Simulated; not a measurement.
System: Am²⁹⁺ (Z = 95, 66 electrons), configuration [Kr] 4d10 4f14 5s2 5p4 (open shells shared over both j by 2j + 1). Method: Dirac Kohn-Sham, PBE, spin-unpolarised, spherical densities, finite nucleus; computed with the in-house radial solver.

Wanted: the number of electrons inside radius r (solid) and the radial density 4πr²ρ (dashed).

The count levels off at 66 electrons. Half of them lie within 0.225 bohr, 90 % within 0.522 bohr and 99 % within 0.864 bohr. The radial density has minima at 0.0173, 0.0709 and 0.202 bohr, where the count stands at 2.1, 10.8 and 30.4; these part the shells that the density resolves.

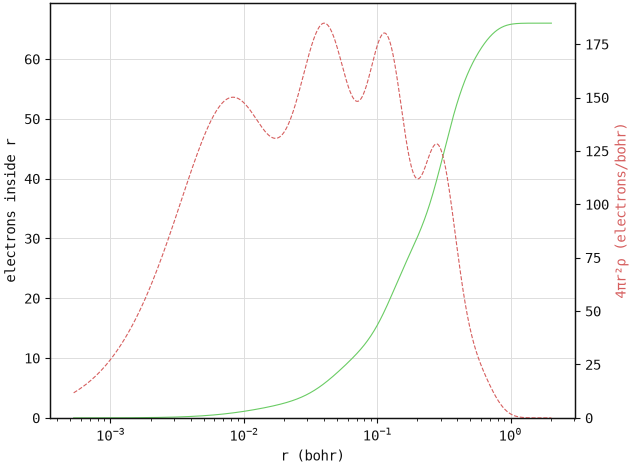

Time and hardware: the run behind this took 0.12 s of wall time on one thread (processor not recorded).
